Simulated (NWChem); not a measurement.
**Single-point calculation of AsF₃**

AsF₃ (arsenic trifluoride), multiplicity 3, SMILES F[As](F)F, computed with PBE/cc-pVDZ, UKS (NWChem 7.3.0).

The run did not end well. The geometry is that of the parent species in another charge or spin state. The geometry comes from this level: PBE0-D4/def2-TZVP.

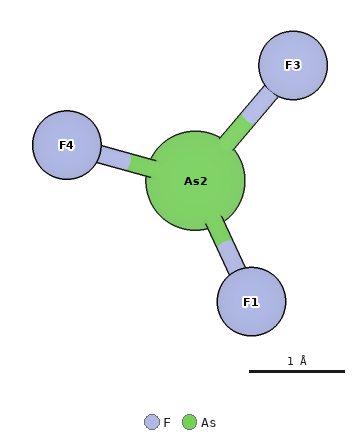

Figure 1. The structure (ball-and-stick view, seen at a tilt; atoms are numbered from 1 in the order of the input).

The input
```
echo
start nw
memory total 2200 mb
charge 0

geometry noautosym nocenter noautoz
 load nw.xyz
end

basis spherical bse
 * library cc-pVDZ
end

dft
 xc xpbe96 cpbe96
 mult 3
 grid xfine
 convergence energy 1e-08
 maxiter 100
 mulliken
end

task dft energy
```

File nw.xyz
```
4

F     -0.445870     0.395590     1.362650
As    -0.461950    -0.457240    -0.125630
F      1.203970    -0.865930    -0.112740
F     -0.296160     0.927580    -1.124280
```

Hardware: 1 thread of AMD EPYC (Zen 3), 24 GiB of memory available, shared host.

Command:
```bash
nwchem nw.nw > nw.out
```

The program's output
```
============================== echo of input deck ==============================
echo
start nw
memory total 2200 mb
charge 0

geometry noautosym nocenter noautoz
 load nw.xyz
end

basis spherical bse
 * library cc-pVDZ
end

dft
 xc xpbe96 cpbe96
 mult 3
 grid xfine
 convergence energy 1e-08
 maxiter 100
 mulliken
end

task dft energy
================================================================================

             Northwest Computational Chemistry Package (NWChem) 7.3.0
             --------------------------------------------------------

           Job information
           ---------------

    nwchem branch   = 7.3.0
    use scalapack   = T
    input           = nw.nw
    prefix          = nw.
    data base       = ./nw.db
    status          = startup
    nproc           =        1

           Memory information
           ------------------

    heap     =     72089600 doubles =      550.0 Mbytes
    stack    =     72089597 doubles =      550.0 Mbytes
    global   =    144179200 doubles =     1100.0 Mbytes (distinct from heap & stack)
    total    =    288358397 doubles =     2200.0 Mbytes
    verify   = yes
    hardfail = no

           Directory information
           ---------------------

  0 permanent = .
  0 scratch   = .

                                NWChem Input Module
                                -------------------

 Scaling coordinates for geometry "geometry" by  1.889725989
 (inverse scale =  0.529177249)

                             Geometry "geometry" -> ""
                             -------------------------

 Output coordinates in angstroms (scale by  1.889725989 to convert to a.u.)

  No.       Tag          Charge          X              Y              Z
 ---- ---------------- ---------- -------------- -------------- --------------
    1 F                    9.0000    -0.44587000     0.39559000     1.36265000
    2 As                  33.0000    -0.46195000    -0.45724000    -0.12563000
    3 F                    9.0000     1.20397000    -0.86593000    -0.11274000
    4 F                    9.0000    -0.29616000     0.92758000    -1.12428000

      Atomic Mass
      -----------

      F                 18.998400
      As                74.921600

 Effective nuclear repulsion energy (a.u.)     325.3400332720

            Nuclear Dipole moment (a.u.)
            ----------------------------
        X                 Y               Z
 ---------------- ---------------- ----------------
   -20.9511841655   -20.7373994644    -5.6977506227

            XYZ format geometry
            -------------------
     4
 geometry
 F                    -0.44587000     0.39559000     1.36265000
 As                   -0.46195000    -0.45724000    -0.12563000
 F                     1.20397000    -0.86593000    -0.11274000
 F                    -0.29616000     0.92758000    -1.12428000

 ==============================================================================
                                internuclear distances
 ------------------------------------------------------------------------------
       center one      |      center two      | atomic units |  angstroms
 ------------------------------------------------------------------------------
    2 As               |   1 F                |     3.24161  |     1.71539
    3 F                |   2 As               |     3.24157  |     1.71537
    4 F                |   2 As               |     3.24159  |     1.71538
 ------------------------------------------------------------------------------
                         number of included internuclear distances:          3
 ==============================================================================

 ==============================================================================
                                 internuclear angles
 ------------------------------------------------------------------------------
        center 1       |       center 2       |       center 3       |  degrees
 ------------------------------------------------------------------------------
    1 F                |   2 As               |   3 F                |    95.90
    1 F                |   2 As               |   4 F                |    95.90
    3 F                |   2 As               |   4 F                |    95.90
 ------------------------------------------------------------------------------
                            number of included internuclear angles:          3
 ==============================================================================

 Summary of "ao basis" -> "" (spherical)
 ------------------------------------------------------------------------------
       Tag                 Description            Shells   Functions and Types
 ---------------- ------------------------------  ------  ---------------------
 *                          cc-pVDZ                   on all atoms

  pbe96 is a nonlocal functional; adding pw91lda local functional.

                                 NWChem DFT Module
                                 -----------------

                      Basis "ao basis" -> "ao basis" (spherical)
                      -----
  [basis functions not shown]

 Summary of "ao basis" -> "ao basis" (spherical)
 ------------------------------------------------------------------------------
       Tag                 Description            Shells   Functions and Types
 ---------------- ------------------------------  ------  ---------------------
 F                          cc-pVDZ                  6       14   3s2p1d
 As                         cc-pVDZ                 11       27   5s4p2d

 Summary of "ao basis" -> "ao basis" (spherical)
 ------------------------------------------------------------------------------
       Tag                 Description            Shells   Functions and Types
 ---------------- ------------------------------  ------  ---------------------
 F                          cc-pVDZ                  6       14   3s2p1d
 As                         cc-pVDZ                 11       27   5s4p2d

  Caching 1-el integrals
  itol2e modified to match energy
  convergence criterion.
  tol_rho modified to match energy
  convergence criterion.

            General Information
            -------------------
          SCF calculation type: DFT
          Wavefunction type:  spin polarized.
          No. of atoms     :     4
          No. of electrons :    60
           Alpha electrons :    31
            Beta electrons :    29
          Charge           :     0
          Spin multiplicity:     3
          Use of symmetry is: off; symmetry adaption is: off
          Maximum number of iterations: 100
          AO basis - number of functions:    69
                     number of shells:    29
          Convergence on energy requested:  1.00D-08
          Convergence on density requested:  1.00D-05
          Convergence on gradient requested:  5.00D-04

              XC Information
              --------------
          PerdewBurkeErnzerhof Exchange Functional  1.000
            Perdew 1991 LDA Correlation Functional  1.000 local
           PerdewBurkeErnz. Correlation Functional  1.000 non-local

             Grid Information
             ----------------
          Grid used for XC integration:  xfine
          Radial quadrature: Mura-Knowles
          Angular quadrature: Lebedev.
          Tag              B.-S. Rad. Rad. Pts. Rad. Cut. Ang. Pts.
          ---              ---------- --------- --------- ---------
          F                   0.50      100           7.0      1454
          As                  1.15      160           6.0      1454
          Grid pruning is: on
          Number of quadrature shells:   460
          Spatial weights used:  Erf1

          Convergence Information
          -----------------------
          Convergence aids based upon iterative change in
          total energy or number of iterations.
          Levelshifting, if invoked, occurs when the
          HOMO/LUMO gap drops below (HL_TOL):  1.00D-02
          DIIS, if invoked, will attempt to extrapolate
          using up to (NFOCK): 10 stored Fock matrices.

                    Damping( 0%)  Levelshifting(0.5)       DIIS
                  --------------- ------------------- ---------------
          dE  on:    start            ASAP                start
          dE off:    2 iters        100 iters           100 iters

      Screening Tolerance Information
      -------------------------------
          Density screening/tol_rho:  1.00D-11
          AO Gaussian exp screening on grid/accAOfunc:  18
          CD Gaussian exp screening on grid/accCDfunc:  20
          XC Gaussian exp screening on grid/accXCfunc:  20
          Schwarz screening/accCoul:  1.00D-09

      Superposition of Atomic Density Guess
      -------------------------------------

 Sum of atomic energies:       -2532.26136003

      Non-variational initial energy
      ------------------------------

 Total energy =   -2532.524120
 1-e energy   =   -4180.926074
 2-e energy   =    1323.061921
 HOMO         =      -0.357283
 LUMO         =       0.054585

   Time after variat. SCF:      3.6

     ---------------------------------------------
      Total Density - Mulliken Population Analysis
     ---------------------------------------------

    Atom       Charge   Shell Charges
 -----------   ------   -------------------------------------------------------
    1 F    9     9.53   2.00  0.92  1.00  3.45  2.15  0.00
    2 As  33    31.43   2.00  2.00  2.01  0.78  0.50  6.00  6.00  0.89  1.01  9.97  0.26
    3 F    9     9.52   2.00  0.91  1.01  3.44  2.15  0.00
    4 F    9     9.52   2.00  0.91  1.01  3.44  2.15  0.00

     --------------------------------------------
      Spin Density - Mulliken Population Analysis
     --------------------------------------------

    Atom       Charge   Shell Charges
 -----------   ------   -------------------------------------------------------
    1 F    9     0.12  -0.00  0.01 -0.02  0.11  0.01  0.00
    2 As  33     1.67  -0.00 -0.00 -0.00  0.20  0.30  0.00 -0.00  0.38  0.74  0.00  0.05
    3 F    9     0.11  -0.00  0.00 -0.01  0.10  0.01  0.00
    4 F    9     0.11  -0.00  0.00 -0.01  0.10  0.01  0.00
   Time prior to 1st pass:      3.6

 Grid_pts file          = ./nw.gridpts.0
 Record size in doubles =  12289        No. of grid_pts per rec  =   3070
 Max. records in memory =    241        Max. recs in file   = *********

 Grid integrated density:      59.999995580578
 Requested integration accuracy:   0.10E-07

           Memory utilization after 1st SCF pass:
           Heap Space remaining (MW):       35.57            35568640
          Stack Space remaining (MW):       72.09            72088868

   convergence    iter        energy       DeltaE   RMS-Dens  Diis-err    time
 ---------------- ----- ----------------- --------- --------- ---------  ------
 d= 0,ls=0.0,diis     1  -2534.4408465571 -2.86D+03  2.72D-02  3.35D-01     9.1
                                                     2.01D-02  3.31D-01
 Grid integrated density:      59.999995793710
 Requested integration accuracy:   0.10E-07
 d= 0,ls=0.5,diis     2  -2533.6261901341  8.15D-01  4.92D-03  2.31D+00    14.7
                                                     4.50D-03  2.11D+00
 Grid integrated density:      59.999995718971
 Requested integration accuracy:   0.10E-07
 d= 0,ls=0.5,diis     3  -2534.2464107668 -6.20D-01  4.62D-03  6.12D-01    20.2
                                                     3.63D-03  5.47D-01
 Grid integrated density:      59.999995625262
 Requested integration accuracy:   0.10E-07
 d= 0,ls=0.5,diis     4  -2534.4652520362 -2.19D-01  2.55D-03  1.31D-01    25.7
                                                     1.97D-03  1.16D-01
 Grid integrated density:      59.999995608379
 Requested integration accuracy:   0.10E-07
 d= 0,ls=0.5,diis     5  -2534.5192556483 -5.40D-02  1.17D-03  2.35D-02    31.6
                                                     8.55D-04  2.02D-02
 Grid integrated density:      59.999995604320
 Requested integration accuracy:   0.10E-07
  Resetting Diis
 d= 0,ls=0.5,diis     6  -2534.5303580854 -1.11D-02  6.56D-04  3.19D-03    37.5
                                                     4.35D-04  2.58D-03
 d= 0,ls=0.5,diis     7  -2534.5325235316 -2.17D-03  4.72D-04  6.79D-04    43.5
                                                     3.43D-04  5.34D-04
 d= 0,ls=0.5,diis     8  -2534.5331041341 -5.81D-04  2.03D-04  3.77D-04    49.5
                                                     1.79D-04  3.87D-04
 d= 0,ls=0.5,diis     9  -2534.5333249460 -2.21D-04  1.08D-04  6.52D-05    56.2
                                                     1.22D-04  7.46D-05
 d= 0,ls=0.5,diis    10  -2534.5334038225 -7.89D-05  5.09D-05  1.33D-05    62.2
                                                     9.90D-05  3.96D-05
 d= 0,ls=0.5,diis    11  -2534.5334510965 -4.73D-05  3.89D-05  9.55D-06    68.2
                                                     7.89D-05  1.84D-05
 d= 0,ls=0.5,diis    12  -2534.5334835512 -3.25D-05  2.85D-05  2.71D-06    74.4
                                                     7.03D-05  1.35D-05
 d= 0,ls=0.5,diis    13  -2534.5335080184 -2.45D-05  1.97D-05  7.78D-07    80.6
                                                     6.46D-05  1.24D-05
 d= 0,ls=0.5,diis    14  -2534.5335281187 -2.01D-05  1.03D-05  1.72D-06    87.2
                                                     6.18D-05  1.27D-05
 d= 0,ls=0.5,diis    15  -2534.5335470780 -1.90D-05  1.46D-05  7.97D-07    93.3
                                                     5.95D-05  1.05D-05
 d= 0,ls=0.5,diis    16  -2534.5335628576 -1.58D-05  9.14D-06  4.23D-06    99.6
                                                     5.84D-05  1.34D-05
 d= 0,ls=0.5,diis    17  -2534.5335784652 -1.56D-05  6.17D-06  5.65D-06   105.5
                                                     5.85D-05  1.49D-05
 d= 0,ls=0.5,diis    18  -2534.5335944198 -1.60D-05  3.10D-06  5.54D-06   111.6
                                                     6.09D-05  1.54D-05
 d= 0,ls=0.5,diis    19  -2534.5336118726 -1.75D-05  2.04D-06  4.25D-06   117.9
                                                     6.57D-05  1.41D-05
 d= 0,ls=0.5,diis    20  -2534.5336314466 -1.96D-05  8.27D-07  2.97D-06   123.6
                                                     7.28D-05  1.25D-05
 d= 0,ls=0.5,diis    21  -2534.5336538796 -2.24D-05  3.08D-06  2.86D-06   129.3
                                                     8.33D-05  1.27D-05
 d= 0,ls=0.5,diis    22  -2534.5336814918 -2.76D-05  1.55D-06  3.24D-06   134.9
                                                     9.75D-05  1.50D-05
 d= 0,ls=0.5,diis    23  -2534.5337173748 -3.59D-05  6.99D-06  5.81D-06   140.5
                                                     1.17D-04  2.00D-05
 d= 0,ls=0.5,diis    24  -2534.5337676239 -5.02D-05  7.42D-06  7.18D-06   146.1
                                                     1.43D-04  2.83D-05
 d= 0,ls=0.5,diis    25  -2534.5338398881 -7.23D-05  2.18D-06  1.19D-05   151.6
                                                     1.75D-04  4.24D-05
 d= 0,ls=0.5,diis    26  -2534.5339466590 -1.07D-04  9.98D-06  2.15D-05   157.2
                                                     2.16D-04  6.51D-05
 d= 0,ls=0.5,diis    27  -2534.5341092503 -1.63D-04  4.19D-06  3.15D-05   162.8
                                                     2.68D-04  9.69D-05
 d= 0,ls=0.5,diis    28  -2534.5343569409 -2.48D-04  9.17D-06  5.03D-05   168.4
                                                     3.33D-04  1.49D-04
 d= 0,ls=0.5,diis    29  -2534.5347350173 -3.78D-04  2.57D-06  8.73D-05   174.0
                                                     4.14D-04  2.31D-04
 d= 0,ls=0.5,diis    30  -2534.5353151944 -5.80D-04  4.91D-06  1.43D-04   179.6
                                                     5.13D-04  3.55D-04
 d= 0,ls=0.5,diis    31  -2534.5361947788 -8.80D-04  1.32D-06  2.47D-04   185.4
                                                     6.33D-04  5.49D-04
 d= 0,ls=0.5,diis    32  -2534.5375158411 -1.32D-03  1.44D-05  4.23D-04   191.3
                                                     7.73D-04  8.39D-04
 d= 0,ls=0.5,diis    33  -2534.5394570836 -1.94D-03  2.88D-06  7.26D-04   197.4
                                                     9.36D-04  1.27D-03
 d= 0,ls=0.5,diis    34  -2534.5421954864 -2.74D-03  1.98D-06  1.34D-03   203.4
                                                     1.12D-03  1.92D-03
 d= 0,ls=0.5,diis    35  -2534.5458776778 -3.68D-03  9.28D-06  2.52D-03   209.5
                                                     1.30D-03  2.90D-03
 d= 0,ls=0.5,diis    36  -2534.5504710729 -4.59D-03  1.39D-05  4.75D-03   215.5
                                                     1.47D-03  4.44D-03
 d= 0,ls=0.5,diis    37  -2534.5556691039 -5.20D-03  2.60D-06  8.67D-03   221.4
                                                     1.60D-03  6.89D-03
 d= 0,ls=0.5,diis    38  -2534.5609640732 -5.29D-03  9.00D-06  1.46D-02   227.5
                                                     1.66D-03  1.05D-02
 d= 0,ls=0.5,diis    39  -2534.5656257986 -4.66D-03  5.21D-06  2.27D-02   233.6
                                                     1.66D-03  1.57D-02
 d= 0,ls=0.5,diis    40  -2534.5690305112 -3.40D-03  1.95D-05  3.29D-02   239.7
                                                     1.60D-03  2.25D-02
```

What the run reported

```csv
quantity,value
outcome,stopped at the time limit
basis functions,69
wall time,4.1 min
peak memory,0.12 GiB
```

Diagnosis

The run was cut off by its time limit, so the output is incomplete.
